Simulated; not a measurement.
## HfH2ClOF3: nudged elastic band

- system: HfH2ClOF3
- method: RKS r2SCANh-D4/def2-SVP

One setting was made poor on purpose. It belongs to a series of runs on one base structure; here: band between the two ends. Figures and captions count atoms from 1; the log counts them from 0 in places.

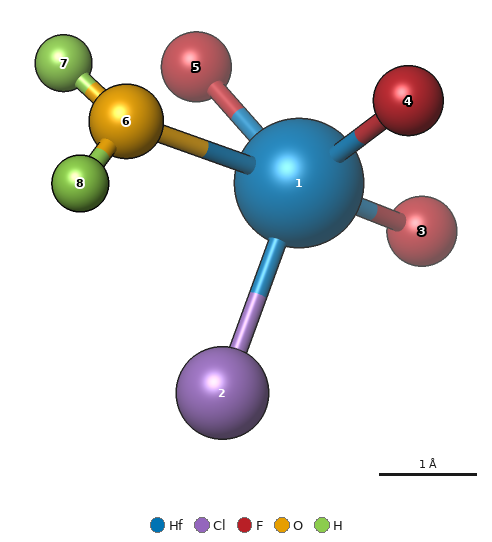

Figure 1. The input geometry (ball-and-stick view, seen at a tilt; atoms are numbered from 1 in the order of the input). Sticks mark near contacts.

Input
```yaml
crystal:
  periodic: [false, false, false]
  atoms:
    - { symbol: Hf, position_ang: [-0.026615, 0.05377, 0.103882] }
    - { symbol: Cl, position_ang: [0.382626, 0.084724, 2.461294] }
    - { symbol: F, position_ang: [1.760526, -0.107168, -0.533798] }
    - { symbol: F, position_ang: [-0.532795, 1.73316, -0.642025] }
    - { symbol: F, position_ang: [-0.770906, -1.483535, -0.78383] }
    - { symbol: O, position_ang: [-2.228337, -0.097353, 0.873451] }
    - { symbol: H, position_ang: [-2.750148, -0.835625, 0.532256] }
    - { symbol: H, position_ang: [-2.448351, 0.022328, 1.80607] }
basis:
  gaussian: { orbitals: def2-SVP }
hamiltonian:
  xc: r2scanh
  dispersion: d4
neb:
  order_check: false
  images: 3
  f_tol: 0.05
  max_iterations: 60
  climbing: true
  final_atoms:
    - { symbol: Hf, position_ang: [-0.12977193, 0.20676902, 0.04584194] }
    - { symbol: Cl, position_ang: [0.06467027, 0.92305385, 2.35632665] }
    - { symbol: F, position_ang: [1.49559795, -0.75847675, -0.15197635] }
    - { symbol: F, position_ang: [0.0275088, 1.88446726, -0.83243517] }
    - { symbol: F, position_ang: [-1.20937762, -0.72503994, -1.26545298] }
    - { symbol: O, position_ang: [-1.98596503, -0.59653939, 1.06930088] }
    - { symbol: H, position_ang: [-2.6686093, -1.08825848, 0.59389689] }
    - { symbol: H, position_ang: [-2.20805314, -0.47567458, 2.00179814] }
  initial_path:
    images:
      - { positions_ang: [[-0.026615, 0.05377, 0.103882], [0.382626, 0.084724, 2.461294], [1.760526, -0.107168, -0.533798], [-0.532795, 1.73316, -0.642025], [-0.770906, -1.483535, -0.78383], [-2.228337, -0.097353, 0.873451], [-2.750148, -0.835625, 0.532256], [-2.448351, 0.022328, 1.80607]] }
      - { positions_ang: [[-0.01056376, 0.02519772, 0.05648152], [0.17757752, 0.04900687, 2.6700687], [1.82028051, -0.05786595, -0.58125638], [-0.72549443, 1.67115478, -0.65613524], [-0.84583554, -1.55286505, -0.71767053], [-2.24019116, -0.04737437, 0.80196602], [-2.77059822, -0.73281515, 0.34438645], [-2.01917492, 0.01586216, 1.89945946]] }
      - { positions_ang: [[0.00548748, -0.00337455, 0.00908103], [-0.02747096, 0.01328973, 2.8788434], [1.88003503, -0.00856391, -0.62871476], [-0.91819386, 1.60914956, -0.67024548], [-0.92076508, -1.62219511, -0.65151107], [-2.25204533, 0.00260427, 0.73048104], [-2.79104843, -0.6300053, 0.15651689], [-1.58999885, 0.00939631, 1.99284893]] }
      - { positions_ang: [[-0.06214222, 0.10169724, 0.02746149], [0.01859965, 0.46817179, 2.61758503], [1.68781649, -0.38352033, -0.39034555], [-0.44534253, 1.74680841, -0.75134032], [-1.06507135, -1.17361752, -0.95848203], [-2.11900518, -0.29696756, 0.89989096], [-2.72982886, -0.85913189, 0.37520689], [-1.89902599, -0.23313913, 1.99732353]] }
      - { positions_ang: [[-0.12977193, 0.20676902, 0.04584194], [0.06467027, 0.92305385, 2.35632665], [1.49559795, -0.75847675, -0.15197635], [0.0275088, 1.88446726, -0.83243517], [-1.20937762, -0.72503994, -1.26545298], [-1.98596503, -0.59653939, 1.06930088], [-2.6686093, -1.08825848, 0.59389689], [-2.20805314, -0.47567458, 2.00179814]] }
```

Hardware: 4 threads of Intel Xeon @ 2.50GHz (Skylake/Cascade Lake), 32 GiB of memory available, shared host.

Command:
```bash
dft run input.yaml --threads 4 --pin off --max-ram 5120MiB --backend cpu --events-out ev --progress --plain --runs-dir out
```

What the program printed
```
Engine: dft, x86_64-unknown-linux-gnu
Functional definition: r2SCANh
  parameter a = 0.1
  parameter k0 = 0.174
  parameter k1 = 0.065
  parameter a1 = 4.9479
  exchange = (1 - a)*r2scan_x(k0 = k0, k1 = k1, a1 = a1) + a*exact_x
  correlation = r2scan_c
1175 factors; integrals over basis functions are off by at most 3.9e-4 eV
mean field evaluation 1: about -24043.9754 eV, gradient 7.1e1 eV
mean field evaluation 2: about -24012.5576 eV, gradient 1.6e2 eV
mean field evaluation 4: about -24052.0916 eV, gradient 7.2e0 eV
mean field evaluation 8: about -24052.2022 eV, gradient 6.0e-1 eV
mean field evaluation 16: about -24052.2028 eV, gradient 5.6e-5 eV
mean field -24052.20284663 eV, -883.9021514451 hartree, gradient 5.5e-5 eV, S^2 0.000000; 0 other end points of the search recorded, 0 dependent functions left out
the calculation of the forces begins
reference -24052.20287314 eV, -883.9021524193 hartree; 33, 33 occupied and 83, 83 virtual orbitals, 1175 factors
1175 factors; integrals over basis functions are off by at most 3.5e-4 eV
mean field evaluation 32: about -24052.0954 eV, gradient 3.8e-4 eV
mean field -24052.09539436 eV, -883.8982026469 hartree, gradient 7.6e-5 eV, S^2 0.000000; 0 other end points of the search recorded, 0 dependent functions left out
[... from here on the field's lines of each further geometry are left out, up to the last ...]
NEB iter   1: max|band force component| = 3.634e0 eV/Å  barrier→ = 3.4686 eV  barrier← = 3.3611 eV  Δτ_max = 0.2000 Å  (139 SCF iters)
NEB iter   2: max|band force component| = 2.398e0 eV/Å  barrier→ = 1.8601 eV  barrier← = 1.7526 eV  Δτ_max = 0.1994 Å  (102 SCF iters)
NEB iter   3: max|band force component| = 3.631e0 eV/Å  barrier→ = 1.1931 eV  barrier← = 1.0856 eV  Δτ_max = 0.0971 Å  (99 SCF iters)
NEB iter   4: max|band force component| = 2.018e0 eV/Å  barrier→ = 0.7810 eV  barrier← = 0.6735 eV  Δτ_max = 0.1926 Å  (95 SCF iters)
NEB iter   5: max|band force component| = 1.370e0 eV/Å  barrier→ = 0.5331 eV  barrier← = 0.4256 eV  Δτ_max = 0.1948 Å  (97 SCF iters)
NEB iter   6: max|band force component| = 2.422e0 eV/Å  barrier→ = 0.2656 eV  barrier← = 0.1581 eV  Δτ_max = 0.0991 Å  (98 SCF iters)
NEB iter   7: max|band force component| = 7.932e-1 eV/Å  barrier→ = 0.1566 eV  barrier← = 0.0491 eV  Δτ_max = 0.1950 Å  (86 SCF iters)
NEB iter   8: max|band force component| = 6.272e-1 eV/Å  barrier→ = 0.1075 eV  barrier← = 0.0000 eV  Δτ_max = 0.1921 Å  (92 SCF iters)
NEB iter   9: max|band force component| = 2.892e-1 eV/Å  barrier→ = 0.1001 eV  barrier← = -0.0074 eV  CI = image 3  Δτ_max = 0.1176 Å  (87 SCF iters)
NEB iter  10: max|band force component| = 1.057e-1 eV/Å  barrier→ = 0.1066 eV  barrier← = -0.0009 eV  CI = image 3  Δτ_max = 0.0606 Å  (88 SCF iters)
NEB iter  11: max|band force component| = 1.182e-1 eV/Å  barrier→ = 0.1075 eV  barrier← = -0.0000 eV  CI = image 3  Δτ_max = 0.0256 Å  (88 SCF iters)
NEB iter  12: max|band force component| = 6.231e-2 eV/Å  barrier→ = 0.1074 eV  barrier← = -0.0001 eV  CI = image 3  Δτ_max = 0.0136 Å  (90 SCF iters)
the calculation of the forces begins
reference -24052.11575079 eV, -883.8989507321 hartree; 33, 33 occupied and 83, 83 virtual orbitals, 1175 factors
1175 factors; integrals over basis functions are off by at most 3.5e-4 eV
mean field -24052.09554802 eV, -883.8982082938 hartree, gradient 7.2e-6 eV, S^2 0.000000; 1 other end points of the search recorded, 0 dependent functions left out
the calculation of the forces begins
reference -24052.09557386 eV, -883.8982092433 hartree; 33, 33 occupied and 83, 83 virtual orbitals, 1175 factors
NEB iter  13: max|band force component| = 1.951e-2 eV/Å  barrier→ = 0.1073 eV  barrier← = -0.0002 eV  CI = image 3  Δτ_max = 0.0000 Å  (175 SCF iters)
```

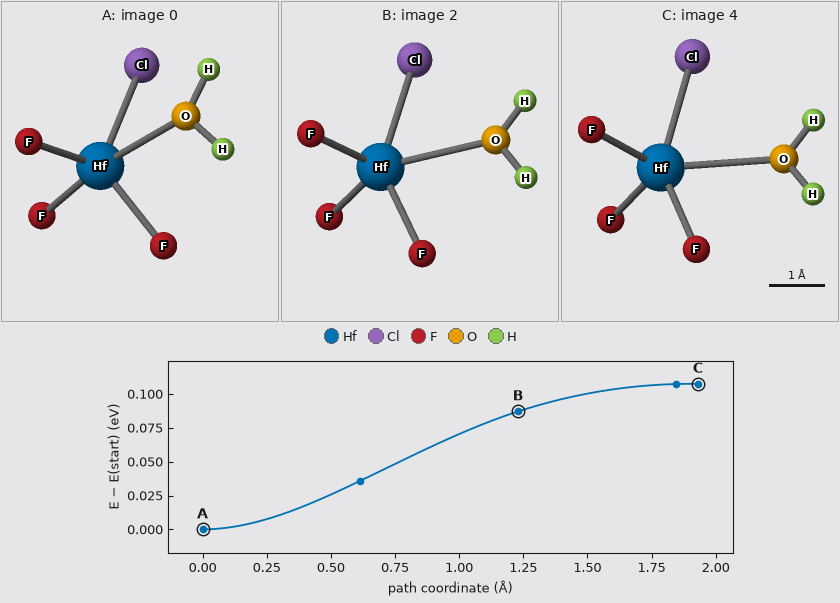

Figure 2. Images of the last band (counted from 0; ball-and-stick, seen at a tilt) above the energy along the path; the line is a cubic interpolation that uses the forces. No image lies above both ends; the end is 0.107 eV above the start. The path is 1.93 Å long. The band converged in 13 iterations.

```
Total energy: -24052.13893365 eV, -883.8998026863 hartree
Atom 0 at    -0.131758     0.207629     0.044955 Å, force     0.006225    -0.008191    -0.013357 eV/Å
Atom 1 at     0.084498     0.906057     2.358658 Å, force     0.002113    -0.000523     0.000058 eV/Å
Atom 2 at     1.516023    -0.713557    -0.176596 Å, force    -0.006344     0.006235     0.003080 eV/Å
Atom 3 at    -0.036510     1.886551    -0.840196 Å, force    -0.001349    -0.000785     0.006068 eV/Å
Atom 4 at    -1.192374    -0.770889    -1.248822 Å, force     0.002024    -0.000304     0.003290 eV/Å
Atom 5 at    -1.990001    -0.580922     1.070831 Å, force     0.000304     0.003885    -0.006792 eV/Å
Atom 6 at    -2.659496    -1.097113     0.602516 Å, force     0.000667    -0.001268     0.001148 eV/Å
Atom 7 at    -2.204382    -0.467454     2.005955 Å, force    -0.003640     0.000950     0.006505 eV/Å
Dipole moment:    -1.037199    -0.489166     0.391862 e Å
this run last wrote the band of iteration 13 to [file]
```

The last band as extended XYZ (Å, eV, eV/Å)
```
8
Properties=species:S:1:pos:R:3:forces:R:3 image=0 energy=-24052.24625
Hf   -0.0266    0.0538    0.1039   -0.0018  -0.0089  -0.0020
Cl    0.3826    0.0847    2.4613   -0.0021   0.0005  -0.0008
F     1.7605   -0.1072   -0.5338   -0.0009   0.0013  -0.0009
F    -0.5328    1.7332   -0.6420   -0.0001   0.0015   0.0004
F    -0.7709   -1.4835   -0.7838    0.0040   0.0026   0.0001
O    -2.2283   -0.0974    0.8735   -0.0017  -0.0034   0.0019
H    -2.7501   -0.8356    0.5323    0.0060   0.0101   0.0091
H    -2.4484    0.0223    1.8061   -0.0034  -0.0037  -0.0079
8
Properties=species:S:1:pos:R:3:forces:R:3 image=1 energy=-24052.21028
Hf   -0.0712    0.1139    0.0727    0.0001  -0.0107   0.0013
Cl    0.2847    0.3905    2.4388    0.0161  -0.0410   0.0054
F     1.7223   -0.3160   -0.3975    0.0146   0.0325  -0.0182
F    -0.4091    1.7939   -0.7523   -0.0265  -0.0087   0.0090
F    -0.8995   -1.2931   -0.9575    0.0239  -0.0328   0.0264
O    -2.1843   -0.2157    0.9492   -0.0179   0.0188  -0.0054
H    -2.7204   -0.9200    0.5609   -0.0045   0.0175  -0.0052
H    -2.3365   -0.1831    1.9030   -0.0057   0.0244  -0.0135
8
Properties=species:S:1:pos:R:3:forces:R:3 image=2 energy=-24052.15909
Hf   -0.1201    0.1875    0.0458   -0.0168   0.0000   0.0004
Cl    0.1925    0.7105    2.3893    0.0184  -0.0290   0.0010
F     1.6388   -0.4455   -0.3022    0.0242   0.0156  -0.0067
F    -0.3187    1.8650   -0.8241   -0.0207  -0.0028   0.0049
F    -1.0250   -1.0674   -1.1183    0.0191  -0.0222   0.0136
O    -2.0838   -0.4233    1.0313   -0.0100   0.0079  -0.0195
H    -2.6517   -1.0844    0.6131   -0.0042   0.0145   0.0034
H    -2.2459   -0.3720    1.9824   -0.0100   0.0160   0.0028
8
Properties=species:S:1:pos:R:3:forces:R:3 image=3 energy=-24052.13891
Hf   -0.1318    0.2076    0.0450    0.0062  -0.0082  -0.0134
Cl    0.0845    0.9061    2.3587    0.0021  -0.0005   0.0001
F     1.5160   -0.7136   -0.1766   -0.0063   0.0062   0.0031
F    -0.0365    1.8866   -0.8402   -0.0013  -0.0008   0.0061
F    -1.1924   -0.7709   -1.2488    0.0020  -0.0003   0.0033
O    -1.9900   -0.5809    1.0708    0.0003   0.0039  -0.0068
H    -2.6595   -1.0971    0.6025    0.0007  -0.0013   0.0011
H    -2.2044   -0.4675    2.0060   -0.0036   0.0009   0.0065
8
Properties=species:S:1:pos:R:3:forces:R:3 image=4 energy=-24052.13875
Hf   -0.1298    0.2068    0.0458    0.0197  -0.0091   0.0299
Cl    0.0647    0.9231    2.3563   -0.0010   0.0001  -0.0019
F     1.4956   -0.7585   -0.1520   -0.0141   0.0057   0.0002
F     0.0275    1.8845   -0.8324   -0.0038   0.0013  -0.0074
F    -1.2094   -0.7250   -1.2655   -0.0118   0.0000  -0.0070
O    -1.9860   -0.5965    1.0693    0.0052   0.0036  -0.0118
H    -2.6686   -1.0883    0.5939    0.0009  -0.0055  -0.0051
H    -2.2081   -0.4757    2.0018    0.0049   0.0039   0.0031
```

Key numbers

| quantity | value |
| --- | --- |
| outcome | converged |
| highest image above the start | 0.107 eV |
| highest image above the end | 0.000 eV |
| wall time | 4.1 min (CPU time 15 min) |
| peak memory | 0.37 GiB |

A deliberately poor setting: few images. Whether the highest image is a saddle point, and of what order, was not checked.
